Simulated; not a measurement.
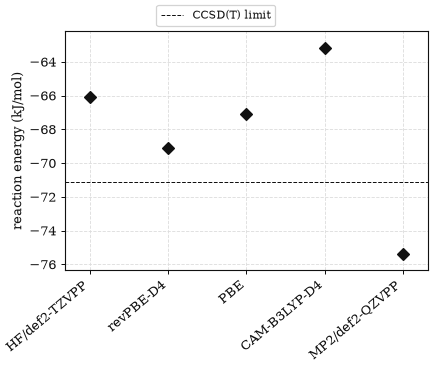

Electronic reaction energy of CH₆ClNSi (NC[SiH2]Cl) + GeH₄S ([SH][GeH3]) → GeSiH₅SCl (Cl[SiH2][S][GeH3]) + CH₅N (CN) (SMILES in brackets) at several levels (functionals in def2-TZVPP unless a basis is named), isolated molecules at PBE0-D4 triple-zeta geometries, minima by their frequencies, no zero-point or thermal terms. The line is frozen-core CCSD(T) at the basis limit (MP2 extrapolated from triple and quadruple zeta, plus CCSD(T) less MP2 in a smaller set). No dispersion term is added to PBE. The distance of MP2/def2-QZVPP to the limit includes basis error.

What range do the values span, the line included?

Answer. From −75.4 kJ/mol (MP2/def2-QZVPP) to −63.2 kJ/mol (CAM-B3LYP-D4).

Give the values.

Answer.
```csv
level,kJ/mol,less CCSD(T) limit
HF/def2-TZVPP,−66.1,5.0
revPBE-D4,−69.1,2.0
PBE,−67.1,4.0
CAM-B3LYP-D4,−63.2,7.9
MP2/def2-QZVPP,−75.4,−4.3
CCSD(T) limit,−71.1,0.0
```

Note: no scalar relativity up to krypton; outer-core shells are correlated without core-valence functions, which makes the correlated values less sure; one conformer of each flexible molecule.
